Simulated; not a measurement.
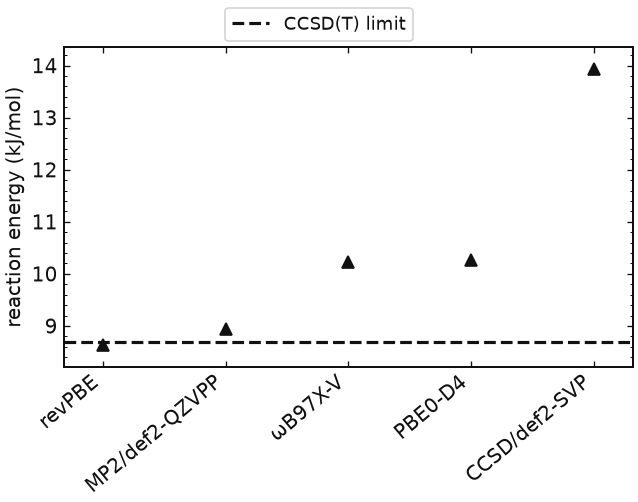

Electronic reaction energy of CH₃BrF₂Hf ([CH3][Hf]([F])([F])[Br]) + BCl₃ (ClB(Cl)Cl) → CH₃ClF₂Hf ([CH3][Hf]([F])([F])[Cl]) + BBrCl₂ (ClB(Cl)Br) (SMILES in brackets) at several levels (functionals in def2-TZVPP unless a basis is named), isolated molecules at PBE0-D4 triple-zeta geometries, minima by their frequencies, no zero-point or thermal terms. The line is frozen-core CCSD(T) at the basis limit (MP2 extrapolated from triple and quadruple zeta, plus CCSD(T) less MP2 in a smaller set). No dispersion term is added to revPBE. The distance of MP2/def2-QZVPP and CCSD/def2-SVP to the limit includes basis error. Core potentials past Kr.

What range do the values span, the line included?

From 8.6 kJ/mol (revPBE) to 13.9 kJ/mol (CCSD/def2-SVP).

Give the values.

| level | kJ/mol | less CCSD(T) limit |
| --- | --- | --- |
| revPBE | 8.6 | 0.0 |
| MP2/def2-QZVPP | 8.9 | 0.3 |
| ωB97X-V | 10.2 | 1.5 |
| PBE0-D4 | 10.3 | 1.6 |
| CCSD/def2-SVP | 13.9 | 5.2 |
| CCSD(T) limit | 8.7 | 0.0 |

Known limits of this run: no scalar relativity up to krypton; outer-core shells are correlated without core-valence functions, which makes the correlated values less sure; spin-orbit coupling is left out, and with Hf it can shift these values.
